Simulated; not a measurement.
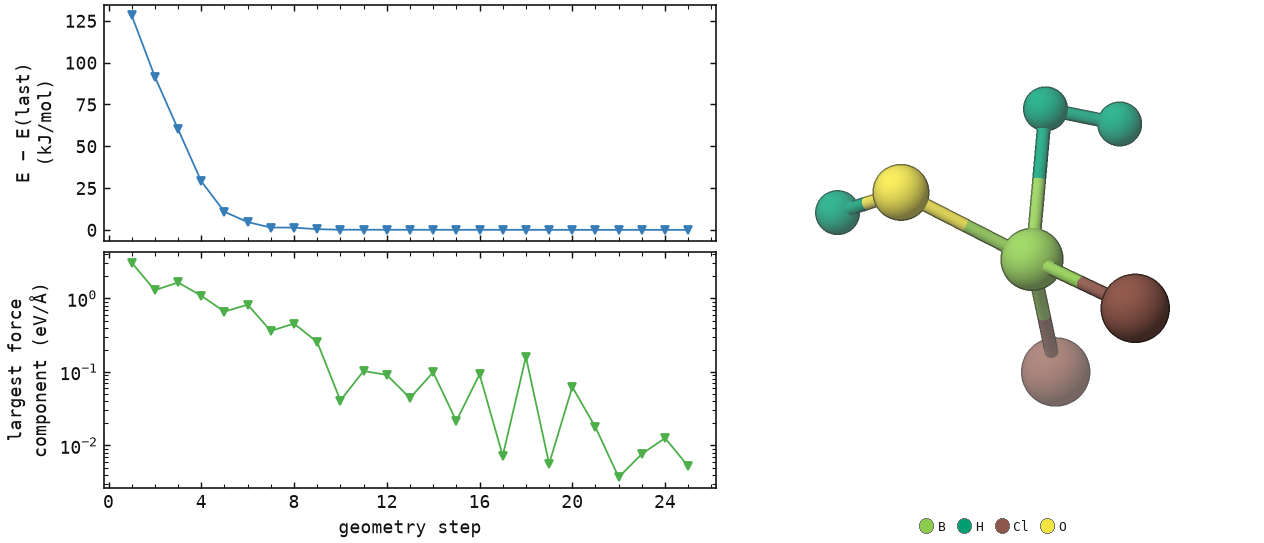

Beside the plot: the molecule at the start.

History of a geometry optimisation. BCl₂H₃O; RKS PBE0-D4/def2-TZVP.

The optimisation met its thresholds at geometry 25, counting the start as the first. The energy fell by about 130 kJ/mol from the first step to the last. The largest force on an atom goes from about 3.1 eV/Å at the start to 5 × 10⁻³ eV/Å at the end.

Cost: the PBE0-D4/def2-TZVP run behind this (7 atoms in its input) took 61 s of wall time on 2 threads of Arm Neoverse V2. The host was shared, so the time is rough. The program was a development build.
